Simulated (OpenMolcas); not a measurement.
# Pa⁴⁺ complex: multiconfigurational calculation

Pa⁴⁺ with 8 ligands (Cl; square antiprism, 2.73 Å), neutralised by 8 outer point charges of +0.5 e, whose field is part of the energies. Computed at this level: state-averaged CASSCF, active space 1 electron in the shell 5f, basis ANO-RCC-VDZP on the metal and ANO-RCC-VDZP on the ligands, DKH2 scalar Hamiltonian, spin-orbit coupling by RASSI with atomic mean-field integrals (OpenMolcas).

Key numbers:

- outcome: converged
- energy of the lowest spin-free term: −30866.78499 hartree
- energy of the lowest spin-orbit level: −30866.79911 hartree
- largest spread among components of a term: 0.0 cm⁻¹
- hardware: 1 thread of Arm Neoverse V1, 24 GiB of memory available, shared host
- wall time: 4.2 min
- peak memory: 1.3 GiB

Remarks:

To bear in mind: covalent bonds, ligand orbitals missing from the active space; distances are set from ionic radii, not optimised.

Input file:
```
&GATEWAY
Coord
9

Pa 0.0 0.0 0.0
Cl 2.259215 0.935797 1.213726
Cl -0.935797 2.259215 1.213726
Cl -2.259215 -0.935797 1.213726
Cl 0.935797 -2.259215 1.213726
Cl 2.259215 -0.935797 -1.213726
Cl 0.935797 2.259215 -1.213726
Cl -2.259215 0.935797 -1.213726
Cl -0.935797 -2.259215 -1.213726
Basis=Pa.ANO-RCC-VDZP,Cl.ANO-RCC-VDZP
Group=NoSym
NoMove
AngMom=0.0 0.0 0.0
AMFI
RICD
XField
8 Angstrom 0
4.907379 2.032702 2.636409 0.500000
-2.032702 4.907379 2.636409 0.500000
-4.907379 -2.032702 2.636409 0.500000
2.032702 -4.907379 2.636409 0.500000
4.907379 -2.032702 -2.636409 0.500000
2.032702 4.907379 -2.636409 0.500000
-4.907379 2.032702 -2.636409 0.500000
-2.032702 -4.907379 -2.636409 0.500000
&SEWARD
&RASSCF
FileOrb=start.orb
Symmetry=1
Spin=2
nActEl=1 0 0
Inactive=115
Ras2=7
CIRoot=7 7 1
SDav=7
CIMx=300
Iter=150 100
PrWF=0.3
OrbListing=Nothing
MaxOrb=0
LevShft=1.0
>>> COPY $Project.JobIph JOB001
&RASSI
NrOfJobIphs=1 7
1 2 3 4 5 6 7
IphNames
JOB001
EJob
SpinOrbit
DIPRint=1.0
SOCoupling=1000.0
Subsets=2
Property=9
'ANGMOM' 1 'ANGMOM' 2 'ANGMOM' 3 'MLTPL  1' 1 'MLTPL  1' 2 'MLTPL  1' 3
'AMFI' 1 'AMFI' 2 'AMFI' 3
SOProperty=3
'ANGMOM' 1 'ANGMOM' 2 'ANGMOM' 3
```

The file start.orb holds starting orbitals from an earlier step. A driver script formed the levels outside the program, from RASSI's spin-orbit matrix and the active-space energies, averaged over the components of each term or state.

Run as:
```bash
OMP_NUM_THREADS=1 MOLCAS_MEM=2457 MOLCAS_PROJECT=a pymolcas a.inp > a.log  # once for each step of the input, in one work folder
```

Log (extracts):
```
--- SEWARD ---
Basis set label: PA.ANO-RCC...8S7P5D3F1G.

      Electronic valence basis set:
      ------------------
      Associated Effective Charge  91.000000 au
      Associated Actual Charge     91.000000 au
      Nuclear Model: Point charge

      Shell  nPrim  nBasis  Cartesian Spherical Contaminant
         s      27       8        X
         p      24       7        X
         d      18       5                 X
         f      14       3                 X
         g       6       1                 X
                  Relativistic Douglas-Kroll-Hess integrals:
                    - DKH order of Hamiltonian: 2
                    - DKH order of Properties : 0
                  Atomic mean-field integrals
--- RASSCF ---
Wave function specifications:
      -----------------------------

      Number of closed shell electrons         230
      Number of electrons in active shells       1
      Max number of holes in RAS1 space          0
      Max nr of electrons in RAS3 space          0
      Number of inactive orbitals              115
      Number of active orbitals                  7
      Number of secondary orbitals             106
      Spin quantum number                      0.5
      State symmetry                             1
Orbital specifications:
      -----------------------

      Symmetry species                           1
                                                 a
      Frozen orbitals                            0
      Inactive orbitals                        115
      Active orbitals                            7
      RAS1 orbitals                              0
      RAS2 orbitals                              7
      RAS3 orbitals                              0
      Secondary orbitals                       106
      Deleted orbitals                           0
      Number of basis functions                228
      Number of CSFs                             7
      Number of root(s) required                 7
      Iter CI   SX   CI       RASSCF       Energy    max ROT     max BLB   max BLB  Level Ln srch  Step   QN
          iter iter root      energy       change     param      element    value   shift minimum  type update
 Nr of preliminary CI iterations:   1
      Total energies have been shifted. Add               -30000.00 au
        1   1    9    0  -865.98424811    0.00E+00  -6.62E-02   41 145 1  1.79E-01*  0.90   0.00    SX    NO
        2   1   10    0  -866.56703400   -5.83E-01* -2.09E-02  102 135 1 -7.14E-02*  0.99   0.00    SX    NO
        3   1    9    0  -866.71366248   -1.47E-01* -1.22E-02  102 135 1 -4.20E-02*  1.02   0.00    SX    NO
        4   1    9    0  -866.75473790   -4.11E-02* -9.68E-03  102 135 1 -2.50E-02*  1.04   0.00    SX    NO
        5   1    9    0  -866.76931055   -1.46E-02* -1.25E-02  102 135 1 -1.56E-02*  1.04   2.50    LS   YES
        6   1    9    0  -866.77798059   -8.67E-03* -9.62E-03   42 146 1 -1.02E-02*  1.05   1.24    QN   YES
        7   1    8    0  -866.77968633   -1.71E-03* -6.05E-03   42 146 1 -4.44E-03*  1.05   1.66    LS   YES
        8   1    8    0  -866.78000355   -3.17E-04*  4.38E-03   42 155 1 -3.03E-03*  1.05   1.04    QN   YES
        9   1    8    0  -866.78029883   -2.95E-04*  2.95E-03   41 154 1 -1.96E-03*  1.05   1.68    LS   YES
       10   1    8    0  -866.78035711   -5.83E-05* -3.17E-03   42 146 1  1.60E-03*  1.05   1.01    QN   YES
       11   1    7    0  -866.78040418   -4.71E-05* -3.48E-03   41 145 1  8.42E-04*  1.05   2.11    LS   YES
       12   1    7    0  -866.78042219   -1.80E-05*  1.73E-03   43 156 1  7.00E-04*  1.05   1.01    QN   YES
       13   1    7    0  -866.78042924   -7.05E-06*  2.13E-03   73 184 1  3.42E-04*  1.05   2.24    LS   YES
       14   1    7    0  -866.78043231   -3.07E-06*  7.53E-04   25 117 1 -4.31E-04*  1.05   1.00    QN   YES
       15   1    6    0  -866.78043362   -1.31E-06*  5.99E-04   34 156 1 -1.21E-04*  1.05   1.80    LS   YES
       16   1    6    0  -866.78043396   -3.40E-07* -4.24E-04   21 150 1  1.65E-04*  1.05   1.04    QN   YES
       17   1    6    0  -866.78043419   -2.23E-07* -4.76E-04   27 119 1  5.97E-05   1.05   2.13    LS   YES
       18   1    6    0  -866.78043427   -8.60E-08* -1.18E-04   18 156 1  1.04E-04*  1.05   1.00    QN   YES
       19   1    5    0  -866.78043432   -4.75E-08* -1.03E-04   21 150 1 -2.71E-05   1.05   1.87    LS   YES
       20   1    5    0  -866.78043433   -1.28E-08*  6.98E-05   18 156 1 -4.09E-05   1.05   1.03    QN   YES
       21   1    5    0  -866.78043434   -7.78E-09   6.07E-05   34 156 1 -1.27E-05   1.05   1.73    QN   YES
      Convergence after 21 iterations
       22   1    5    0  -866.78043434   -2.46E-09   6.07E-05   17 155 1  3.33E-06   1.05   1.73    QN   YES
      Natural orbitals and occupation numbers for root  1
      sym 1:   0.000000  -0.000000   1.000000  -0.000000   0.000000  -0.000000   0.000000
      Natural orbitals and occupation numbers for root  2
      sym 1:   0.000000  -0.000000  -0.000000   1.000000  -0.000000   0.000000   0.000000
      Natural orbitals and occupation numbers for root  3
      sym 1:   0.000000   1.000000  -0.000000   0.000000  -0.000000  -0.000000  -0.000000
::    RASSCF root number  1 Total energy: -30866.78498912
::    RASSCF root number  2 Total energy: -30866.78498912
::    RASSCF root number  3 Total energy: -30866.78174889
::    RASSCF root number  4 Total energy: -30866.77810910
::    RASSCF root number  5 Total energy: -30866.77810910
::    RASSCF root number  6 Total energy: -30866.77754754
::    RASSCF root number  7 Total energy: -30866.77754752
--- RASSI ---
SPIN-FREE ENERGIES:
  (Shifted by EMIN (a.u.) =     -30866.7849891213)

 SF State       Relative EMIN(au)   Rel lowest level(eV)    D:o, cm**(-1)

     1             0.0000000000        0.0000000000              0.0000
     2             0.0000000000        0.0000000000              0.0000
     3             0.0032402360        0.0881713138            711.1496
     4             0.0068800205        0.1872148945           1509.9900
     5             0.0068800205        0.1872148945           1509.9900
     6             0.0074415840        0.2024958176           1633.2389
     7             0.0074415963        0.2024961522           1633.2416
     Dipole printing threshold changed to   1.00000000E+00

++ Dipole transition strengths (spin-free states):
   -----------------------------------------------
     for osc. strength at least  1.00000000E+00

  ( Max oscillator strength is only    1.5348116888447444E-005 )
--
Eigenvalues of complex Hamiltonian:
   -----------------------------------
  (Shifted by EMIN (a.u.) =     -30866.7849891213)

 SO State       Relative EMIN(au)   Rel lowest level(eV)    D:o, cm**(-1)

     1            -0.0141256833        0.0000000000              0.0000
     2            -0.0141256833        0.0000000000              0.0000
     3            -0.0104228612        0.1007589231            812.6755
     4            -0.0104228612        0.1007589231            812.6755
     5            -0.0082963695        0.1586237084           1279.3865
     6            -0.0082963695        0.1586237084           1279.3865
     7             0.0135134317        0.7520986342           6066.0846
     8             0.0135134317        0.7520986342           6066.0846
     9             0.0142057532        0.7709376605           6218.0316
    10             0.0142057532        0.7709376605           6218.0316
    11             0.0183600335        0.8839813882           7129.7907
    12             0.0183600335        0.8839813882           7129.7907
    13             0.0186491529        0.8918487265           7193.2451
    14             0.0186491529        0.8918487265           7193.2451
Weights of the five most important spin-orbit-free states for each spin-orbit state.

 SO State  Total energy (au)           Spin-free states, spin, and weights
 -------------------------------------------------------------------------------------------------------
    1        -0.014126       3 0.5  0.3717    1 0.5  0.3142    2 0.5  0.3142    5 0.5  0.0000    4 0.5  0.0000
    2        -0.014126       3 0.5  0.3717    1 0.5  0.3142    2 0.5  0.3142    5 0.5  0.0000    4 0.5  0.0000
    3        -0.010423       6 0.5  0.2898    7 0.5  0.2898    2 0.5  0.2102    1 0.5  0.2102    4 0.5  0.0000
    4        -0.010423       6 0.5  0.2898    7 0.5  0.2898    2 0.5  0.2102    1 0.5  0.2102    4 0.5  0.0000
    5        -0.008296       4 0.5  0.4314    5 0.5  0.4314    7 0.5  0.0686    6 0.5  0.0686    2 0.5  0.0000
    6        -0.008296       4 0.5  0.4314    5 0.5  0.4314    7 0.5  0.0686    6 0.5  0.0686    2 0.5  0.0000
    7         0.013513       3 0.5  0.6283    1 0.5  0.1858    2 0.5  0.1858    5 0.5  0.0000    4 0.5  0.0000
    8         0.013513       3 0.5  0.6283    1 0.5  0.1858    2 0.5  0.1858    5 0.5  0.0000    4 0.5  0.0000
    9         0.014206       2 0.5  0.2898    1 0.5  0.2898    6 0.5  0.2102    7 0.5  0.2102    4 0.5  0.0000
   10         0.014206       2 0.5  0.2898    1 0.5  0.2898    6 0.5  0.2102    7 0.5  0.2102    4 0.5  0.0000
   11         0.018360       5 0.5  0.5000    4 0.5  0.5000    7 0.5  0.0000    6 0.5  0.0000    1 0.5  0.0000
   12         0.018360       5 0.5  0.5000    4 0.5  0.5000    7 0.5  0.0000    6 0.5  0.0000    1 0.5  0.0000
```

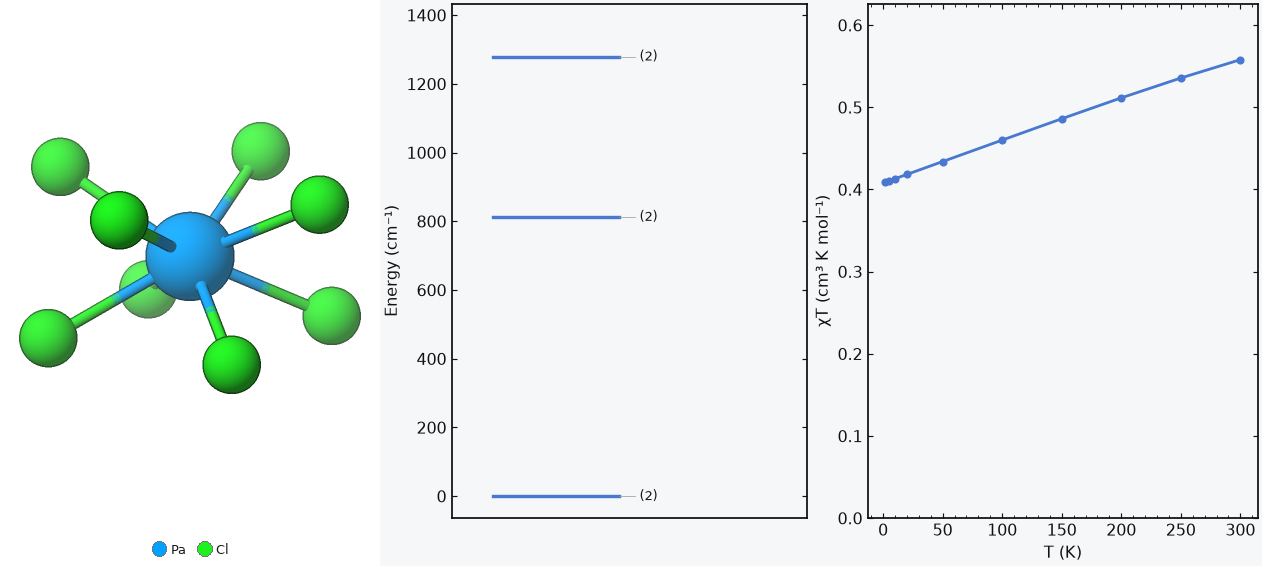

**Figure 1.** Pa⁴⁺ (5f) with 8 ligands, Cl⁻, at 2.73 Å (arrangement: square antiprism, D4d), axial distortion 1.11, neutralised by outer point charges of +0.5 e, and its levels and susceptibility. Labels give the representation in O, Td, D4 or D3 as the site allows (double group for half-integer spin) where it could be assigned and, in brackets, the degeneracy; spin-free states, where drawn, share the zero of the spin-orbit levels. Powder susceptibility by Van Vleck's formula. The ground level is a Kramers doublet, 100 % from states of spin multiplicity 2, effective J = 2.57, with |mJ| = 1/2 the largest share (100 %). Its principal g values are 0.73, 2.50 and 2.50, easy-plane. The next level lies at 813 cm⁻¹. The lowest J multiplet spreads over 1,280 cm⁻¹. χT is 0.409 cm³ K mol⁻¹ at 2 K and 0.558 at 300 K, an effective moment of 2.11 μB. The active orbitals hold 96 to 99 % metal character (Löwdin), and the Mulliken charge of the metal is +1.93.
